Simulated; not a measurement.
**CAlClFN (SMILES N#[C][Al]([F])[Cl]): density, localisation and related maps**

The calculation's input:

```
crystal:
  periodic: [false, false, false]
  atoms:
    - { symbol: "N", position_ang: [1.3308, -1.4096, 1.6517] }
    - { symbol: C, position_ang: [0.6662, -0.7656, 0.8634] }
    - { symbol: Al, position_ang: [-0.3899, 0.2486, -0.4505] }
    - { symbol: F, position_ang: [-1.6655, -0.5187, -1.2941] }
    - { symbol: Cl, position_ang: [0.1082, 2.3717, -0.8119] }
basis:
  gaussian: { orbitals: def2-SVP }
hamiltonian:
  xc: lda
relax:
  f_tol: 0.02
  max_steps: 40
scf:
  lower_state_search: "off"
output:
  orbitals: {}
```

Run with:

```sh
dft run input.yaml --threads 1 --pin off --max-ram 2048MiB --backend cpu --events-out ev --progress --plain --runs-dir out
```

The fields are those of the run's last geometry, not of the input's.

All numbers below come from RKS LDA/def2-SVP.

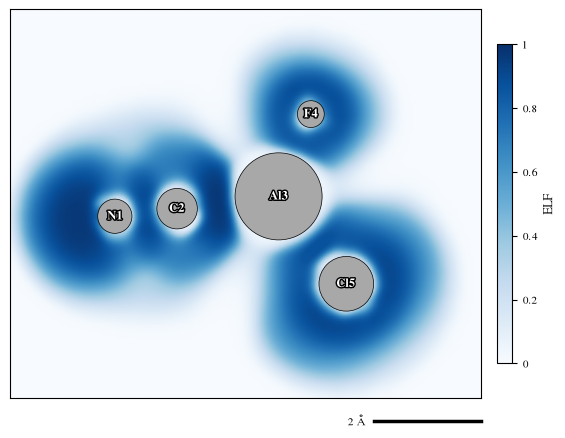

Figure 1. ELF on the molecular plane. Grey discs cover the atomic cores.

Question: What do the fields say about this system?

Answer:
- Atoms in the plane: N, C, Al, F and Cl.
- C–N (1.17 Å): the ELF peaks at about 0.85 between the atoms; a multiple bond.
- Al–F (1.65 Å): the ELF peaks at about 0.85 in the valence shell of F, 0.5 Å from its nucleus, and is about 0.25 at the midpoint.
- C–Al (1.90 Å): the ELF peaks at about 0.95 between the atoms, as expected for a shared but strongly polarised pair.
- Al–Cl (2.06 Å): the ELF peaks at about 0.85 in the valence shell of Cl, 0.9 Å from its nucleus, and is about 0.80 at the midpoint.
- The ELF also peaks beside Cl5, N1 and F4, away from the bonds: lone-pair regions.

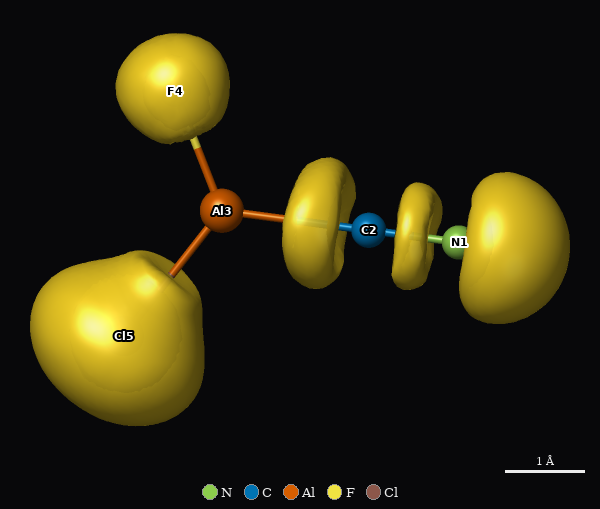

Figure 2. Isosurface of the ELF at 0.8 (yellow), seen at a tilt. Only the valence region is drawn (cores and ρ < 0.01 e/Å³ removed).

Question: Where are the electrons localised?

Answer: At this value the surface marks out one region between bonded C–N atoms (shared pairs), one lobe of the valence shell of C pointing towards Al (polar bonds), one region on Cl in which the atom's valence shell and bonds are merged, one lobe on N, pointing away from the bonds (lone pairs) and one region wrapped around F (its valence shell).

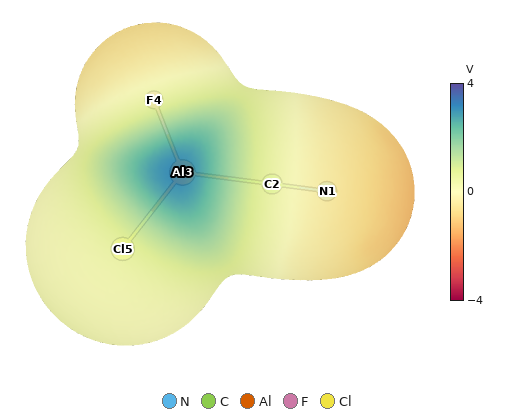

Figure 3. The electrostatic potential painted on the density surface at 0.001 e/bohr³, seen at a tilt; red is negative and blue positive.

Question: Which sites attract a positive test charge, and which a negative one?

Answer: A positive charge is drawn to the negative regions and a negative charge to the positive ones. The most negative region (about −1.3 V, or −30 kcal/mol for a unit charge) lies over N1, the most positive (about +3.1 V, or +71 kcal/mol for a unit charge) over Al3. N1 is a likely acceptor of a hydrogen bond.

Cost: the LDA/def2-SVP relaxation behind this (5 atoms in its input) took 7.1 s (wall time) on one thread of Arm Neoverse V1, with a peak memory of 0.14 GiB. The host was shared, so the time is rough. The program was a development build.
